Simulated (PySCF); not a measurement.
## Electronic structure of C4H7O2P (SMILES CO/C=P/C(C)=O) in real space

Input file:

```
{"job": {"kind": "nmr", "xc": "PBE0", "basis": "pcSseg-1"}, "charge": 0, "multiplicity": 1}
C      3.047460     0.548332    -0.704259
O      1.733538     0.879176    -1.102752
C      0.741732     0.321467    -0.406953
P     -0.879156     0.622904    -0.769159
C     -1.571008    -0.465491     0.579791
C     -3.070142    -0.479762     0.610220
O     -0.872530    -1.087140     1.342208
H      3.717118     1.087900    -1.371502
H      3.225612    -0.527239    -0.796224
H      3.232886     0.855677     0.329288
H      1.002233    -0.345448     0.415499
H     -3.429831     0.538205     0.752668
H     -3.437855    -1.121929     1.407323
H     -3.440734    -0.827125    -0.353116
```

Run with:

```sh
OMP_NUM_THREADS=1 python probes_run.py task.json out
```

Geometry: GFN2-xTB.

These are results of PBE0/pcSseg-1, SCF density, gas phase, non-relativistic (PySCF), not measurements.

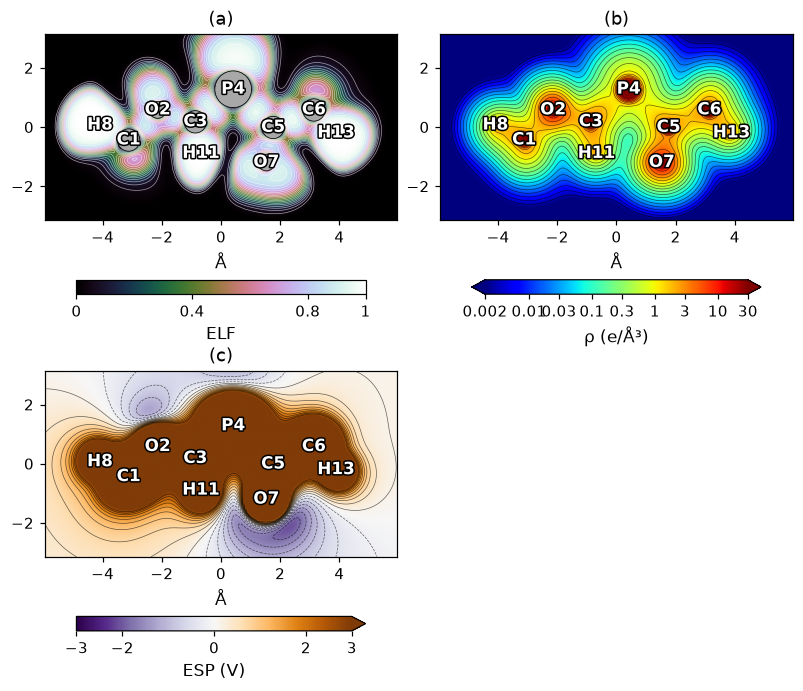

Figure 1. (a) ELF; (b) total electron density; (c) molecular electrostatic potential on the plane of atoms C5, C6 and H13. Grey discs cover the atomic cores in the ELF map.

What does the map show?

Answer. The section cuts through C, O, P and H sites.
C–O (1.21 Å): ρ is about 3.3 e/Å³ halfway; the ELF peaks at about 0.85 between the atoms: a short, multiple covalent bond.
C–C (1.50 Å): ρ at the midpoint is about 1.7 e/Å³; the ELF peaks at about 0.95 between the atoms (a shared electron pair).
C–P (1.69 Å): ρ at the midpoint is about 1.4 e/Å³; the ELF peaks at about 0.95 between the atoms (a covalent bond).
C–H (1.09 Å): ρ is about 2 e/Å³ halfway; the ELF climbs to about 1 towards the hydrogen, as it does in any bond to H; a covalent bond by its length.
C–O (1.33 Å): ρ at the midpoint is about 2.4 e/Å³; the ELF peaks at about 0.90 between the atoms (a polar covalent bond).
The ELF also peaks beside O7, O2 and P4, away from the bonds: lone-pair regions.
In this plane, outside the dense part of the molecule, the potential is most negative (−2.1 V) near O7.

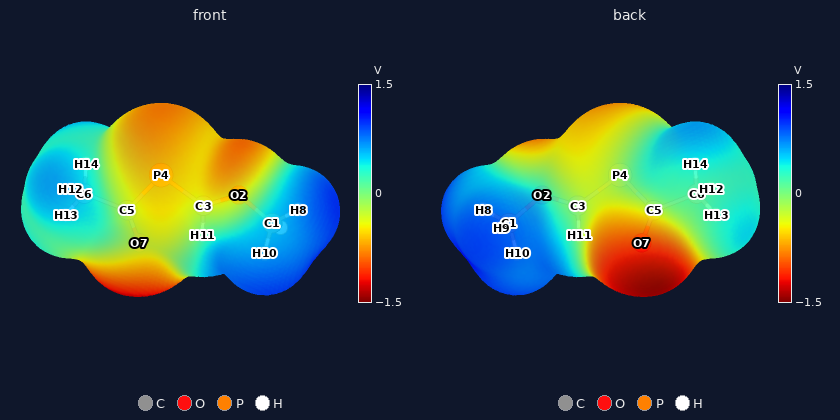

Figure 2. The molecular electrostatic potential painted on the density surface at 0.001 e/bohr³, seen from the front and from behind; red is negative and blue positive.

Which sites attract a positive test charge, and which a negative one?

Answer. A positive charge is drawn to the negative regions and a negative charge to the positive ones. The most negative region (about −1.4 V) lies over O7, the most positive (about +1.0 V) over C1. O7 is a likely acceptor of a hydrogen bond.

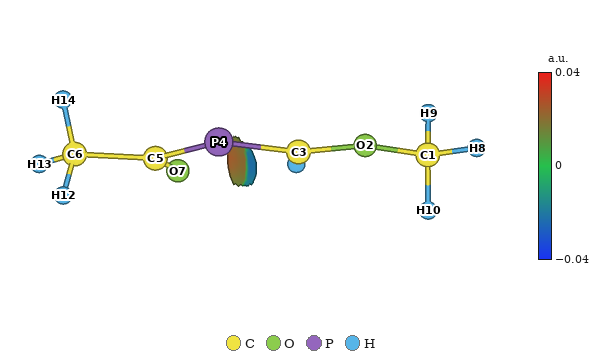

Figure 3. Non-covalent interaction (NCI) plot: the surface where the reduced density gradient is 0.5, for densities under 0.05 a.u., coloured by sign(λ₂)ρ; seen from one side.

Which non-covalent interactions does the plot reveal?

Answer. H11···O7 (2.2 Å): a weak contact, attractive (blue-green) on one side and crowded (olive to red) on the other.

Timing: the PBE0/pcSseg-1 NMR shielding run behind this (14 atoms in its input) needed 54 s on one thread of Intel Xeon Platinum 8488C, with a peak memory of 0.73 GiB. The host was shared, so the time is rough.
